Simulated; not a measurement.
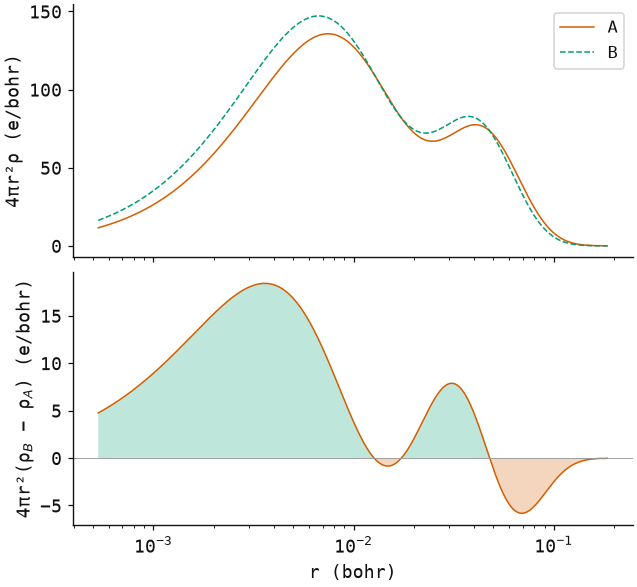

Two nuclei with the same 6 electrons, [He] 2s2 2p2 (open shells shared over both j by 2j + 1), were computed: Am⁸⁹⁺; Fm⁹⁴⁺. All numbers are computed, not measured: Dirac Kohn-Sham, PBEsol, spin-unpolarised, spherical densities, point nucleus (the in-house radial solver).

The plot shows both radial densities and the radial density of run B less that of run A; on the logarithmic r axis, areas aren't charges.

Q: Which run is A and which is B? Where does the charge move?

Answer: A is Am⁸⁹⁺; B is Fm⁹⁴⁺. B holds 0.27 electrons more than A where the difference is positive (most at r = 0.0036 bohr) and 0.27 electrons fewer where it is negative (most at r = 0.069 bohr), with no net change. The larger nuclear charge draws every shell in.

Cost: two timed runs behind this took 0.04 s of wall time each, on one thread (processor not recorded).
